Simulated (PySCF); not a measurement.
**BSi2H7SO2: spin–spin coupling calculation**

System: BSi2H7SO2.
Method: KT2/pcSseg-1 indirect spin-spin coupling, non-relativistic, gas phase (PySCF 2.14.0).

The geometry comes from this level: GFN2-xTB.

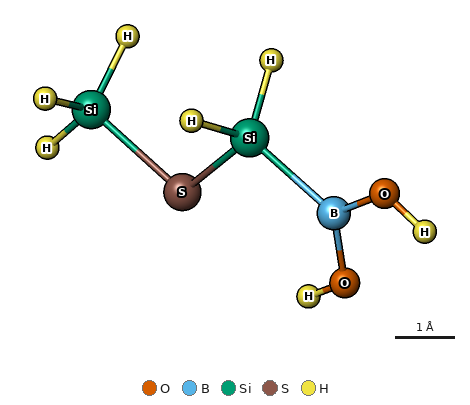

Figure 1. The structure (ball-and-stick view, seen at a tilt). Bond lengths as drawn: B–O 1.35 Å, B–Si 1.97 Å, H–O 0.96 Å, H–Si 1.45 to 1.47 Å and S–Si 2.14 to 2.18 Å.

**The input**
```
{"job": {"kind": "j", "xc": "KT2", "basis": "pcSseg-1"}, "charge": 0, "multiplicity": 1}
O     -3.174420     0.533129     0.523034
B     -2.171174     0.106254    -0.272944
O     -2.504228    -0.419591    -1.475702
Si    -0.338531     0.303635     0.415965
S      0.941629    -0.488385    -1.159148
Si     2.926691    -0.264389    -0.395701
H     -4.054698     0.422102     0.154465
H     -1.786636    -0.720568    -2.034246
H      0.040786    -0.450377     1.618507
H      0.173247     1.657740     0.666184
H      3.751406    -0.790395    -1.469156
H      3.032262    -1.040062     0.832575
H      3.159278     1.151393    -0.144059
```

The first line tells a small driver script what to run in PySCF; the rest is the geometry in Å.

Machine: 1 CPU thread, shared host.

Launched with:
```bash
OMP_NUM_THREADS=1 python <driver script> task.json out
```

**Output**
```
coarse grid: 12472 points
cycle   1  E = -1167.2758012663  dE =  5.955e-01  |g| = 1.052e+00  |ddm| = 3.261e+00
cycle   2  E = -1166.7405345671  dE =  5.353e-01  |g| = 1.914e+00  |ddm| = 2.622e+00
cycle   3  E = -1167.4741723118  dE = -7.336e-01  |g| = 1.575e-01  |ddm| = 2.041e+00
cycle   4  E = -1167.4793959402  dE = -5.224e-03  |g| = 7.310e-02  |ddm| = 2.390e-01
cycle   5  E = -1167.4805136445  dE = -1.118e-03  |g| = 3.323e-02  |ddm| = 1.002e-01
cycle   6  E = -1167.4807239296  dE = -2.103e-04  |g| = 8.890e-03  |ddm| = 2.707e-02
cycle   7  E = -1167.4807408113  dE = -1.688e-05  |g| = 3.090e-03  |ddm| = 1.430e-02
cycle   8  E = -1167.4807436196  dE = -2.808e-06  |g| = 7.798e-04  |ddm| = 4.998e-03
final grid: 106832 points
cycle   9  E = -1167.6278663999  dE = -2.044e-04  |g| = 1.607e-02  |ddm| = 3.288e-02
cycle  10  E = -1167.6278486458  dE =  1.775e-05  |g| = 1.528e-02  |ddm| = 2.468e-02
cycle  11  E = -1167.6278822906  dE = -3.364e-05  |g| = 6.606e-03  |ddm| = 1.900e-02
cycle  12  E = -1167.6278900267  dE = -7.736e-06  |g| = 1.108e-03  |ddm| = 5.176e-03
cycle  13  E = -1167.6278903101  dE = -2.834e-07  |g| = 3.283e-04  |ddm| = 1.208e-03
cycle  14  E = -1167.6278903304  dE = -2.034e-08  |g| = 7.392e-05  |ddm| = 2.745e-04
cycle  15  E = -1167.6278903317  dE = -1.254e-09  |g| = 1.701e-05  |ddm| = 8.607e-05
cycle  16  E = -1167.6278903318  dE = -7.731e-11  |g| = 6.077e-06  |ddm| = 3.070e-05
```

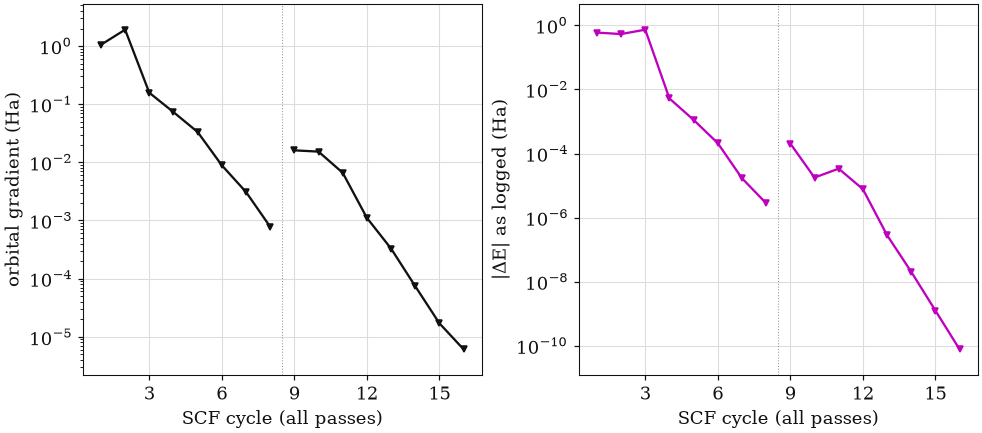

Figure 2. Convergence of the self-consistent field: orbital gradient and size of the energy change against the SCF cycle. The dotted line marks the change from a coarse to the final integration grid. The first 8 cycles use a coarse grid, the final grid takes over at cycle 9, and the field converges after 16 cycles in all.

```
converged SCF energy = -1167.6278903318

Indirect spin-spin couplings (Hz)
  i      j    bonds     total        FC       PSO       DSO        SD
  0 O    1 B    1     -8.285   -13.185     5.264    -0.144    -0.220
  0 O    3 Si   2     26.704    26.394     0.275     0.005     0.030
  0 O    5 Si   4      0.815     0.786     0.032    -0.018     0.016
  0 O    6 H    1    -79.567   -68.217   -10.979    -0.372         -
  0 O    7 H    3     -1.474    -1.961     0.047     0.440         -
  0 O    8 H    3      0.591     0.569    -0.021     0.043         -
  0 O    9 H    3      0.603     0.581    -0.020     0.042         -
  0 O   10 H    5     -1.081    -1.131    -0.053     0.103         -
  1 B    2 O    1    -11.277   -16.489     5.457    -0.150    -0.096
  1 B    3 Si   1   -116.666  -115.880     0.335    -0.184    -0.936
  1 B    4 S    2      3.995     3.938     0.035     0.013     0.009
  1 B    5 Si   3     -4.480    -4.438    -0.034     0.040    -0.048
  1 B    6 H    2     -4.881    -3.539    -0.294    -0.925    -0.123
  1 B    7 H    2      0.475     1.726    -0.313    -0.870    -0.067
  1 B    8 H    2      4.203     4.362    -0.050    -0.134     0.026
  1 B    9 H    2      4.210     4.370    -0.050    -0.135     0.025
  1 B   10 H    4      2.347     2.502     0.077    -0.235     0.002
  1 B   11 H    4     -0.433    -0.325     0.026    -0.140     0.007
  1 B   12 H    4     -0.423    -0.316     0.025    -0.139     0.007
  2 O    3 Si   2      1.089     0.485     0.295    -0.005     0.312
  2 O    6 H    3     -0.665    -1.419     0.805    -0.050         -
  2 O    7 H    1    -90.392   -79.541   -10.458    -0.393         -
  2 O    8 H    3     -0.556    -0.602    -0.114     0.160         -
  2 O    9 H    3     -0.553    -0.599    -0.114     0.160         -
  3 Si   4 S    1     11.977    12.163     1.746    -0.019    -1.914
  3 Si   5 Si   2     -3.782    -3.541    -0.174    -0.004    -0.064
  3 Si   6 H    3    -12.781   -12.822    -0.352     0.397    -0.004
  3 Si   7 H    3     -0.874    -0.810    -0.029    -0.069     0.035
  3 Si   8 H    1   -187.514  -187.532     0.755    -0.318    -0.419
  3 Si   9 H    1   -187.820  -187.839     0.756    -0.318    -0.420
  3 Si  10 H    3     -7.051    -7.231    -0.077     0.271    -0.015
  3 Si  11 H    3     -1.176    -1.252     0.041    -0.030     0.064
  3 Si  12 H    3     -1.262    -1.336     0.042    -0.033     0.065
  4 S    5 Si   1     15.134    13.889     2.762    -0.015    -1.503
  4 S    6 H    4      1.157     1.164     0.077    -0.084         -
  4 S    8 H    2      0.921     0.837     0.113    -0.029         -
  4 S    9 H    2      0.914     0.830     0.114    -0.029         -
  4 S   10 H    2      7.497     7.546    -0.015    -0.034         -
  4 S   11 H    2      0.787     0.770     0.069    -0.052         -
  4 S   12 H    2      0.764     0.747     0.069    -0.052         -
  5 Si   6 H    5     -0.616    -0.660    -0.129     0.182    -0.009
  5 Si   8 H    3     -1.481    -1.524     0.040    -0.049     0.052
  5 Si   9 H    3     -1.513    -1.555     0.040    -0.049     0.052
  5 Si  10 H    1   -215.334  -215.472     0.859    -0.210    -0.511
  5 Si  11 H    1   -208.904  -209.021     0.846    -0.221    -0.508
  5 Si  12 H    1   -208.694  -208.809     0.844    -0.222    -0.507
  6 H    7 H    4     -1.321    -0.747     2.469    -3.044         -
  6 H    8 H    4     -1.182    -0.816     1.310    -1.675         -
  6 H    9 H    4     -1.184    -0.819     1.310    -1.675         -
  6 H   10 H    6      0.277     0.590     0.512    -0.825         -
  6 H   11 H    6     -0.292    -0.057     0.540    -0.775         -
  6 H   12 H    6     -0.290    -0.055     0.540    -0.775         -
  7 H    8 H    4     -0.562    -0.006     0.465    -1.021         -
  7 H    9 H    4     -0.561    -0.001     0.470    -1.030         -
  7 H   10 H    6     -0.247     0.019    -0.096    -0.170         -
  7 H   11 H    6     -0.378    -0.031     0.080    -0.427         -
  7 H   12 H    6     -0.380    -0.032     0.083    -0.431         -
  8 H    9 H    2     -3.770    -3.104     0.597    -1.263         -
  8 H   10 H    4     -1.264    -0.599     0.476    -1.142         -
  8 H   11 H    4      0.532    -0.158    -0.632     1.322         -
  9 H   10 H    4     -1.244    -0.582     0.473    -1.135         -
  9 H   12 H    4      0.525    -0.175    -0.641     1.342         -
 10 H   11 H    2      2.505     3.804     1.059    -2.358         -
 10 H   12 H    2      2.405     3.703     1.058    -2.356         -
 11 H   12 H    2      7.772     8.943     0.985    -2.156         -
```

**Results in brief**

- outcome: converged
- total energy: −1167.627890 hartree
- HOMO: −6.05 eV
- LUMO: −1.38 eV
- dipole moment: 0.35 D
- wall time: 26 s
- peak memory: 0.59 GiB

**Notes**

Settings chosen away from the usual ones: KT2/pcSseg-1.

Hardware used: one thread of Arm Neoverse V1. The machine was shared with other jobs.
